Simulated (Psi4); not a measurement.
**CdHSCl (SMILES [SH][Cd][Cl]) at CAM-B3LYP/def2-SVP (core potential)**

Aim: the vertical singlet–triplet gap of CdHSCl at CAM-B3LYP/def2-SVP (core potential), from 2 runs. 

The results are computed with Psi4 1.11.

## 1. The structure to begin with

CdHSCl has 4 atoms, charge 0, and is taken as a singlet. As SMILES, `[SH][Cd][Cl]`. The coordinates come from a PBE0-D4/def2-TZVP relaxation.

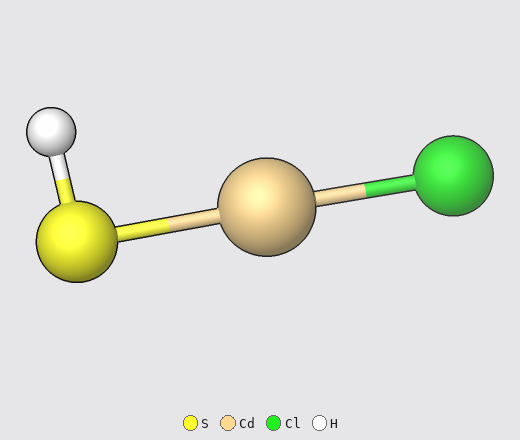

The structure, seen from a chosen angle (sulfur yellow, cadmium orange, chlorine green, hydrogen white).

## 2. A single-point energy at CAM-B3LYP/def2-SVP (core potential)

Contents of input.inp:

```
memory 1.6 GB

molecule {
  0 1
  S     -1.648800     0.212500    -0.478600
  Cd     0.420300    -0.458800     0.339300
  Cl     2.433900    -1.144100     1.154000
  H     -1.149900     1.330100    -1.035000
  symmetry c1
}

set {
  reference            rks
  puream               true
  e_convergence        1e-09
  d_convergence        1e-08
  scf_type             pk
  dft_radial_points    99
  dft_spherical_points 590
}

E, wfn = energy('cam-b3lyp/def2-SVP', return_wfn=True)
oeprop(wfn, 'QUADRUPOLE', 'MULLIKEN_CHARGES', 'DIPOLE')
print_variables()
```

Run with:

```sh
$ psi4 input.inp input.out -n 1
```

input.out (excerpt; [...] marks lines left out):

```text
[...]
    !!!  WARNING: ECP capability is in beta. Please check occupations closely.  !!!
[...]
  Running in c1 symmetry.
[...]
  Nuclear repulsion =  195.131405373945427
[...]
  Multiplicity = 1
[...]
  Nalpha       = 27
  Nbeta        = 27
[...]
    Number of basis functions: 72
[...]
   @RKS iter   1: -1026.38307362932551   -8.62267e-01   5.95111e-03 DIIS/ADIIS
[...]
   @RKS iter  12: -1026.51480780801239   -3.18323e-12   2.50334e-09 DIIS
[...]
    Orbital Energies [Eh]
    ---------------------
    Doubly Occupied:
       1A   -101.545358     2A    -88.916035     3A     -9.498920
       4A     -8.011044     5A     -7.266312     6A     -7.260546
       7A     -7.260370     8A     -5.980248     9A     -5.977705
      10A     -5.971695    11A     -4.295890    12A     -2.802588
      13A     -2.801057    14A     -2.800708    15A     -0.864963
      16A     -0.801434    17A     -0.647006    18A     -0.643679
      19A     -0.641372    20A     -0.639345    21A     -0.639060
      22A     -0.464271    23A     -0.419596    24A     -0.368098
      25A     -0.365398    26A     -0.362525    27A     -0.318802
[...]
  @RKS Final Energy: -1026.51480780801239
   => Energetics <=
    Nuclear Repulsion Energy =            195.1314053739454266
    One-Electron Energy =               -1872.0859301590101040
    Two-Electron Energy =                 703.0813157687274497
    DFT Exchange-Correlation Energy =     -52.6415987916751220
    Empirical Dispersion Energy =           0.0000000000000000
    VV10 Nonlocal Energy =                  0.0000000000000000
    Total Energy =                      -1026.5148078080123923
[...]
 Multipole Moments:
 ------------------------------------------------------------------------------------
     Multipole            Electronic (a.u.)      Nuclear  (a.u.)        Total (a.u.)
 ------------------------------------------------------------------------------------
 L = 1.  Multiply by 2.5417464519 to convert [e a0] to [Debye]
 Dipole X            :          2.1098709           -2.3425691           -0.2326982
 Dipole Y            :         -1.6502212            2.0541089            0.4038877
 Dipole Z            :          1.4043047           -1.6896396           -0.2853349
 Magnitude           :                                                    0.5465251
 L = 2.  Multiply by 1.3450342976 to convert [e a0^2] to [Debye ang]
 Quadrupole XX       :       -541.7566367          499.6529136          -42.1037231
 Quadrupole XY       :        175.1958004         -173.2290426            1.9667578
[...]
  Mulliken Charges: (a.u.)
   Center  Symbol    Alpha    Beta     Spin     Total
       1     S     8.12261  8.12261  0.00000 -0.24522
       2    CD     9.75454  9.75454  0.00000  0.49092
       3    CL     8.65738  8.65738  0.00000 -0.31475
       4     H     0.46547  0.46547  0.00000  0.06906
   Total alpha = 27.00000, Total beta = 27.00000, Total charge =  0.00000
  Variable Map:
  ----------------------------------------------------------------------------
  "CURRENT ENERGY"              =>   -1026.514807808012
  "CURRENT REFERENCE ENERGY"    =>   -1026.514807808012
[...]
```

It took 10 s on 1 thread of AMD EPYC 7R43 (Zen 3), shared host; peak memory 0.61 GiB.

## 3. The triplet: energy and forces at UCAM-B3LYP/def2-SVP (core potential)

Contents of job.json:

```json
{
 "schema_name": "qcschema_input",
 "schema_version": 1,
 "molecule": {
  "schema_name": "qcschema_molecule",
  "schema_version": 2,
  "symbols": ["S", "Cd", "Cl", "H"],
  "geometry": [-3.11578043, 0.4015668, -0.90442292, 0.79425189, -0.86700635, 0.64118407, 4.59940441, -2.16203566, 2.18074395, -2.17299607, 2.51352472, -1.95586654],
  "molecular_charge": 0,
  "molecular_multiplicity": 3,
  "fix_symmetry": "c1"
 },
 "driver": "gradient",
 "model": {
  "method": "cam-b3lyp",
  "basis": "def2-SVP"
 },
 "keywords": {
  "reference": "uks",
  "puream": true,
  "e_convergence": 1e-09,
  "d_convergence": 1e-08,
  "scf_type": "pk",
  "dft_radial_points": 99,
  "dft_spherical_points": 590,
  "maxiter": 200,
  "scf_properties": ["WIBERG_LOWDIN_INDICES", "MAYER_INDICES", "LOWDIN_CHARGES"]
 }
}
```

Run with:

```sh
$ psi4 --qcschema job.json -n 1 --memory 1600MB
```

stdout (excerpt; [...] marks lines left out):

```text
[...]
    !!!  WARNING: ECP capability is in beta. Please check occupations closely.  !!!
[...]
  Running in c1 symmetry.
[...]
  Nuclear repulsion =  195.131405629127727
[...]
  Multiplicity = 3
[...]
  Nalpha       = 28
  Nbeta        = 26
[...]
    Number of basis functions: 72
[...]
   @UKS iter   1: -1026.27490395850691   -7.47213e-01   4.66483e-03 DIIS/ADIIS
[...]
   @UKS iter  20: -1026.35482222310770   -9.77707e-12   7.15707e-09 DIIS
[...]
   @S^2 Observed:                2.005323837E+00
[...]
  @UKS Final Energy: -1026.35482222310770
   => Energetics <=
    Nuclear Repulsion Energy =            195.1314056291277268
    One-Electron Energy =               -1871.7975549957623116
    Two-Electron Energy =                 702.9412867640395461
    DFT Exchange-Correlation Energy =     -52.6299596205127642
    Empirical Dispersion Energy =           0.0000000000000000
    VV10 Nonlocal Energy =                  0.0000000000000000
    Total Energy =                      -1026.3548222231077034
[...]
 Multipole Moments:
 ------------------------------------------------------------------------------------
     Multipole            Electronic (a.u.)      Nuclear  (a.u.)        Total (a.u.)
 ------------------------------------------------------------------------------------
 L = 1.  Multiply by 2.5417464519 to convert [e a0] to [Debye]
 Dipole X            :          0.3355401           -2.3425691           -2.0070290
 Dipole Y            :         -1.1564662            2.0541090            0.8976428
 Dipole Z            :          0.7510654           -1.6896395           -0.9385741
 Magnitude           :                                                    2.3905751
[...]
  -Total Gradient:
     Atom            X                  Y                   Z
    ------   -----------------  -----------------  -----------------
       1        0.074790183447    -0.016082417100     0.024745729944
       2       -0.042697897760     0.012124464867    -0.015864318225
       3       -0.030418548046     0.011443903709    -0.012948855117
       4       -0.001670889614    -0.007486503667     0.004068343853
[...]
```

The result, in JSON:

```text
{
 "driver": "gradient",
 "model": {
  "method": "cam-b3lyp",
  "basis": "def2-SVP"
 },
 "success": true,
 "return_result": [0.07479018344743195, -0.01608241710022254, 0.02474572994394414, -0.042697897760069964, 0.012124464867466982, -0.015864318225274614, -0.030418548045792873, 0.011443903709462001, -0.012948855116780539, -0.0016708896138794005, -0.007486503666957578, 0.0040683438525590115],
 "properties": {
  "calcinfo_nbasis": 72,
  "calcinfo_nmo": 72,
  "calcinfo_nalpha": 28,
  "calcinfo_nbeta": 26,
  "calcinfo_natom": 4,
  "nuclear_repulsion_energy": 195.13140562912773,
  "return_energy": -1026.3548222231077,
  "return_gradient": [0.07479018344743195, -0.01608241710022254, 0.02474572994394414, -0.042697897760069964, 0.012124464867466982, -0.015864318225274614, -0.030418548045792873, 0.011443903709462001, -0.012948855116780539, -0.0016708896138794005, -0.007486503666957578, 0.0040683438525590115],
  "scf_one_electron_energy": -1871.7975549957623,
  "scf_two_electron_energy": 702.9412867640395,
  "scf_xc_energy": -52.629959620512764,
  "scf_dipole_moment": [-2.0070290400483817, 0.8976427576311372, -0.9385741363483346],
  "scf_total_energy": -1026.3548222231077,
  "scf_total_gradient": [0.07479018344743195, -0.01608241710022254, 0.02474572994394414, -0.042697897760069964, 0.012124464867466982, -0.015864318225274614, -0.030418548045792873, 0.011443903709462001, -0.012948855116780539, -0.0016708896138794005, -0.007486503666957578, 0.0040683438525590115],
  "scf_iterations": 20
 }
}
```

It took 28 s on 1 thread of AMD EPYC 7R43 (Zen 3), shared host; peak memory 0.61 GiB.

## 4. Outcome

Level: CAM-B3LYP/def2-SVP (core potential).

| quantity | value |
| --- | --- |
| singlet: total energy | -1026.51481 Eh |
| singlet: dipole moment | 1.39 D |
| singlet: HOMO energy | -8.68 eV |
| singlet: LUMO energy | -0.66 eV |
| singlet: HOMO–LUMO gap | 8.02 eV |
| triplet: total energy | -1026.35482 Eh |
| triplet: dipole moment | 6.08 D |
| triplet: HOMO energy (highest over α and β) | -4.48 eV |
| triplet: ⟨S²⟩ | 2.005 |
| triplet: largest force on an atom | 4.134 eV/Å |
| vertical energy of the triplet above the singlet | 4.353 eV |

**Reading.** At this shape the triplet lies 4.35 eV (100 kcal/mol) above the singlet.
